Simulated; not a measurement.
# CH6GaNO: what the fields show

```xyz
10

Ga   -0.0439    0.5421   -0.1327
O    -1.0089   -1.3419   -0.6408
N    -0.9724    1.0064   -1.5243
H    -1.3502   -0.6920   -1.3351
C     1.0672    0.1898    1.4135
H    -0.5135   -2.0266   -1.0985
H    -1.0195    1.9725   -1.8217
H     1.8655   -0.5064    1.1509
H     0.4607   -0.2557    2.2032
H     1.5150    1.1116    1.7855
```

The product side of a reaction path; geometry: PBE0-D4/def2-TZVP.

Method: RKS PBE0-D4/def2-TZVPP.

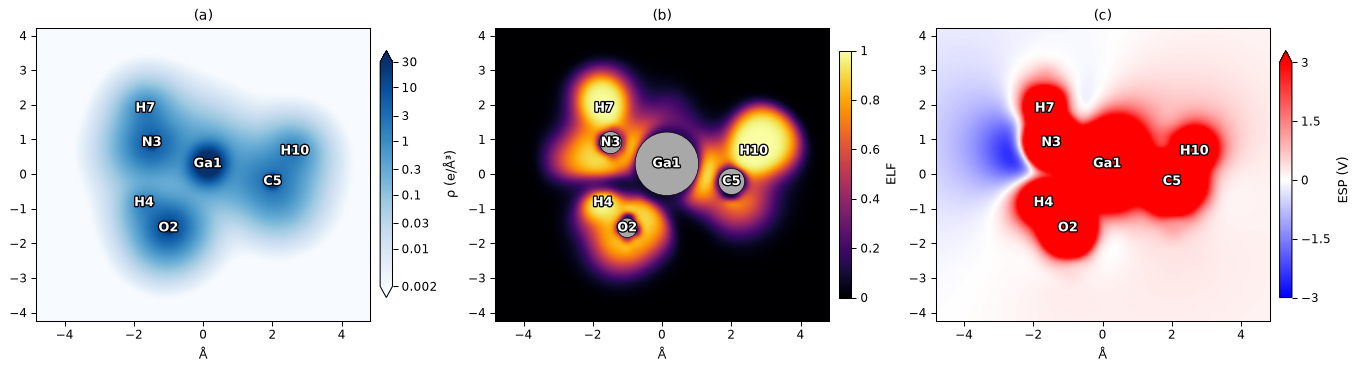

Figure 1. (a) total electron density; (b) ELF; (c) molecular electrostatic potential on the plane of atoms O2, Ga1 and C5. Grey discs cover the atomic cores in the ELF map.

> What does the map show?

- Atoms in the plane: Ga, O, N, H and C.
- Ga–N (1.74 Å): ρ is about 1.1 e/Å³ halfway; the ELF peaks at about 0.80 in the valence shell of N, 0.6 Å from its nucleus, and is about 0.35 at the midpoint.
- C–Ga (1.94 Å): ρ at the midpoint is about 0.84 e/Å³; the ELF peaks at about 0.90 in the valence shell of C, 0.7 Å from its nucleus, and is about 0.55 at the midpoint.
- Ga–O (2.18 Å): the density is about 0.36 e/Å³ at the midpoint; the ELF peaks at about 0.85 in the valence shell of O, 0.6 Å from its nucleus, and is about 0.20 at the midpoint.
- N–H (1.01 Å): ρ is about 2.9 e/Å³ halfway; the ELF climbs to about 1 towards the hydrogen, as it does in any bond to H; a covalent bond by its length.
- C–H (1.09 Å): ρ is about 2 e/Å³ halfway; the ELF climbs to about 1 towards the hydrogen; an ordinary covalent bond to hydrogen.
- The ELF also peaks beside N3, away from the bonds: lone-pair regions.
- In this plane, outside the dense part of the molecule, the potential is most negative (−2.4 V) near N3.

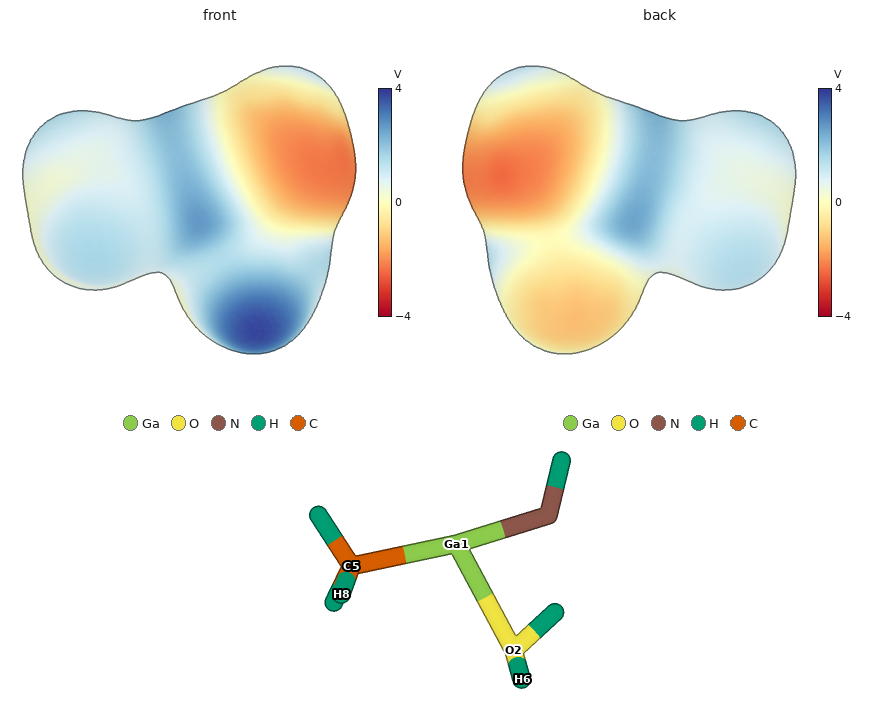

Figure 2. The electrostatic potential painted on the density surface at 0.004 e/bohr³, seen from the front and from behind; the colour scale runs from red (negative) to blue (positive). The bare structure is drawn below in the same view.

> Which sites attract a positive test charge, and which a negative one?

A positive charge is drawn to the negative regions and a negative charge to the positive ones. The most negative region (about −2.3 V) lies over N3, the most positive (about +3.7 V) over H6. N3 is a likely acceptor of a hydrogen bond.

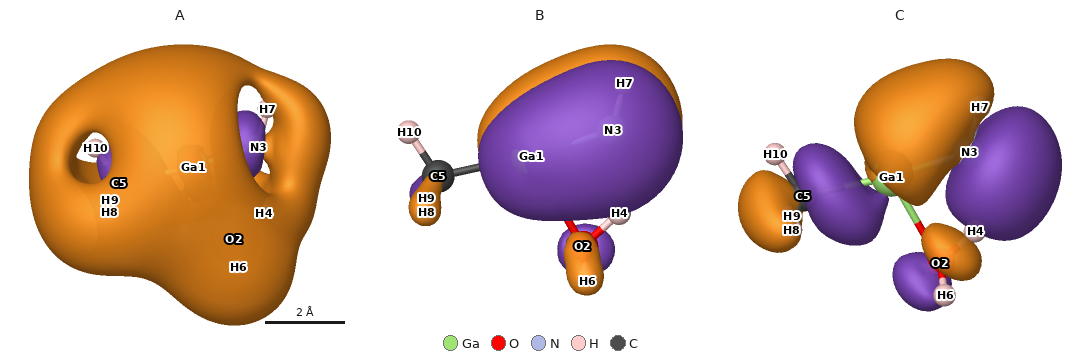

Figure 3. Three frontier orbitals at ±0.05 Å⁻³ᐟ² (orange and purple are the two phases), in no order.

> Order the three orbitals by energy and name them.

C is the HOMO−1 (−6.76 eV). By Hirshfeld shares it lies mainly on N3 (about 65 %) and Ga1 (about 15 %). B is the HOMO (−5.95 eV). By Hirshfeld shares it lies mainly on N3 (about 65 %) and Ga1 (about 25 %). A is the LUMO (−0.23 eV). It lies mainly on Ga1 (about 45 %), C5 (about 15 %) and N3 (about 10 %).

> What is the HOMO–LUMO gap?

5.72 eV between the orbital energies.

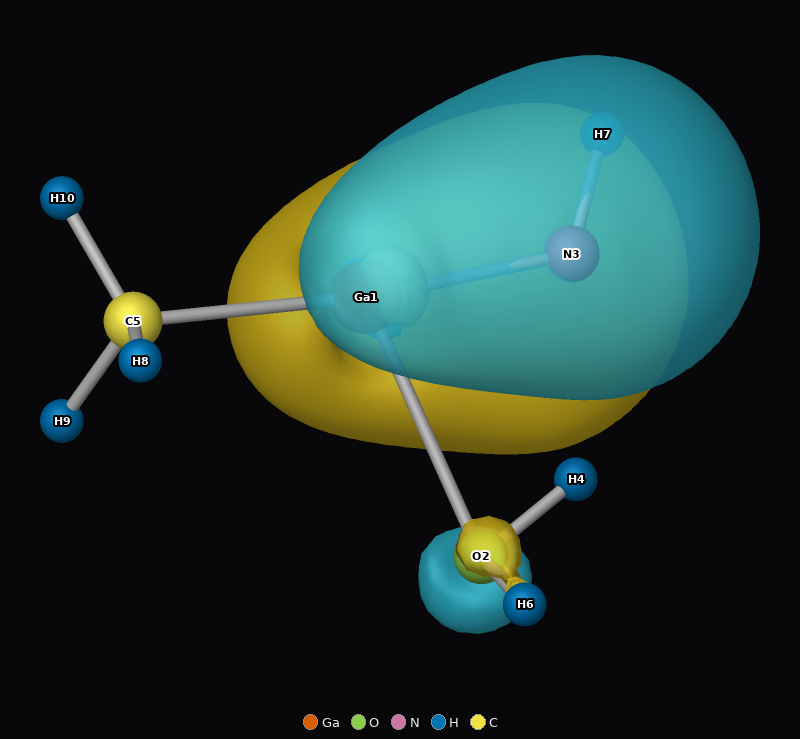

Figure 4. The HOMO at ±0.08 Å⁻³ᐟ² (yellow and cyan are the two phases), seen at a tilt.

> Describe this orbital and give its energy.

It lies mainly on N3 (about 65 %) and Ga1 (about 25 %). Its energy is −5.95 eV.

The PBE0-D4/def2-TZVPP run behind this (10 atoms in its input) needed 2.7 s (wall time) on 4 threads of Arm Neoverse V1. The command was `dft run in.yaml --threads 4 --pin off --events-out ev --progress --plain --max-ram 9574MiB`. The host was shared, so the time is rough. The program was a development build.
